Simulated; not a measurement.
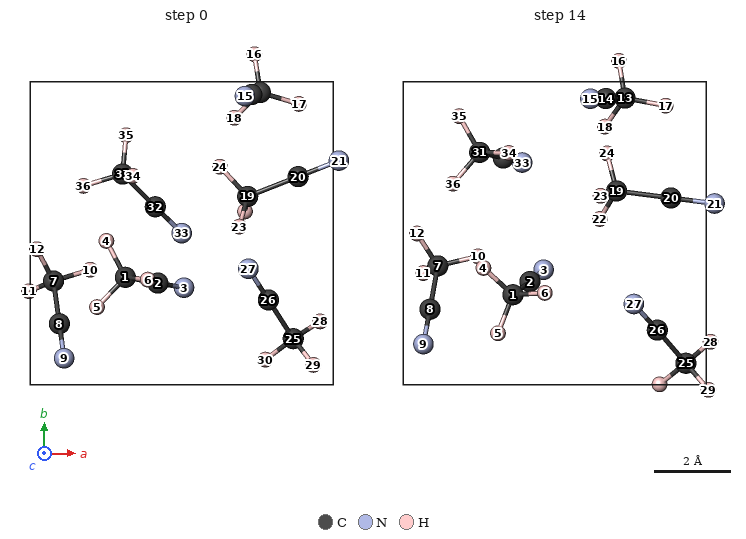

The structure of an amorphous cell of composition H3C2N before (left) and after (right) a relaxation, at one scale.

Style: ball-and-stick. Shown: the cell of the calculation (origin shifted), along the c axis.

The cell holds 6 CH3CN. The run prepares the start of a later molecular dynamics calculation, from a guessed geometry.

Level of theory: DFT PBE, scalar-relativistic, plane waves, PAW. Set-up: plane-wave cutoff 420 eV; k-point mesh 1 × 1 × 1; occupations fermi dirac; smearing width 0.05 eV; no spin polarisation; atoms relaxed in a fixed cell; force threshold 0.3 eV/Å; at most 15 steps.

> What changed between the two?

The relaxation stopped without meeting its thresholds, so the last structure isn't shown to be converged. It used up its limit of 15 steps. N33 moves most: 2.16 Å roughly along [−1 3 −1]. Largest moves by element: N 2.16 Å, C 1.47 Å, H 1.39 Å. The cell doesn't change. Near-neighbour distances that change, for instance: C14–N15 1.178 → 1.162 Å, C13–C14 1.461 → 1.445 Å, C31–H34 1.092 → 1.105 Å, C20–N21 1.178 → 1.168 Å. Among the angles between lasting bonds that change: H17–C13–H18 108.8° → 110.8°. The energy falls by 45.4 meV per atom in 14 geometry steps. Largest force component: 2.2 eV/Å at the start, 0.57 eV/Å at the end. The forces were under the threshold at step 7 (counted from 0), but the run went on from there. Cost: 55 s on 1 thread of Arm Neoverse V1, on a shared host, peak memory 0.46 GiB.

Limits of the set-up: the program's low-accuracy preset was used; the periodic images lie only 8.1 Å apart, so the values are limited by the cell's size.
